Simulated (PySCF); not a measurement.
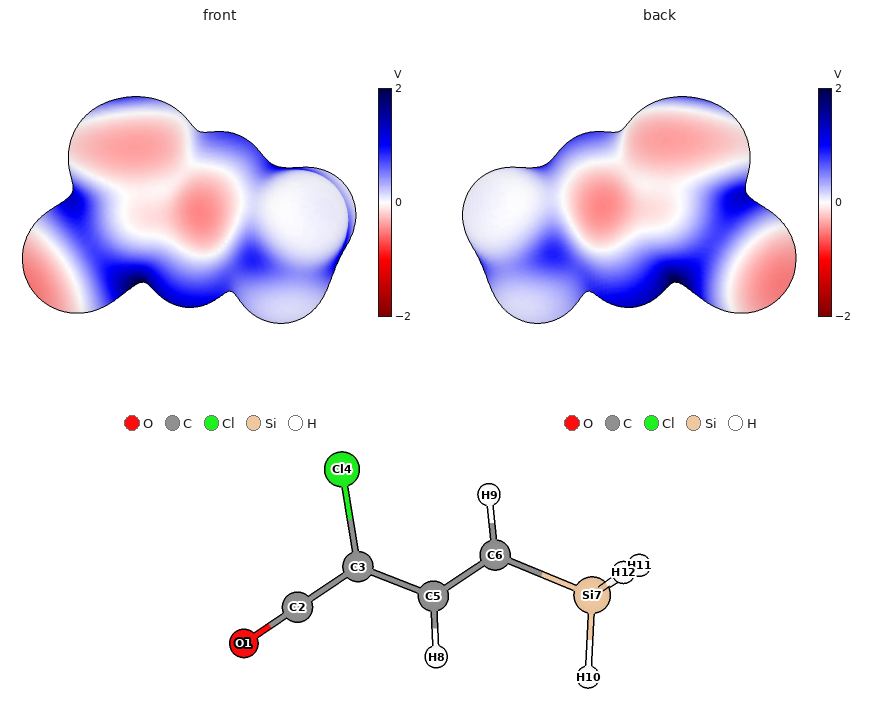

*C₄H₅ClOSi. The molecular electrostatic potential painted on the density surface at 0.002 e/bohr³, seen from the front and from behind; the colour scale runs from red (negative) to blue (positive). The bare structure is drawn below in the same view.*

Geometry: GFN2-xTB.

Theory: PBE0/pcSseg-1, SCF density, gas phase, non-relativistic in PySCF.

```xyz
12

O     3.9198   -0.2267   -1.0740
C     2.9373   -0.2648   -0.4561
C     1.8286   -0.3070    0.2364
Cl    2.0346   -0.7726    1.9177
C     0.5106   -0.0063   -0.2831
C    -0.6220   -0.0486    0.4178
Si   -2.3151    0.3473   -0.2866
H     0.5094    0.2680   -1.3294
H    -0.5604   -0.3300    1.4614
H    -2.1756    0.7013   -1.6995
H    -3.1760   -0.8293   -0.1421
H    -2.8900    1.4680    0.4617
```

Q: Describe the electrostatic potential map.

A: The most negative region (about −0.5 V, or −12 kcal/mol for a unit charge) lies over O1, C5 and C6, the most positive (about +1.9 V, or +44 kcal/mol for a unit charge) over C2. Cl4 shows a σ-hole: about +0.8 V, or +18 kcal/mol for a unit charge at the tip opposite its bond, against about −0.1 V on its flanks.

Timing: the PBE0/pcSseg-1 NMR shielding run behind this (12 atoms in its input) took 21 s on one thread of AMD EPYC 7R43, with a peak memory of 0.76 GiB. The host was shared with other jobs.
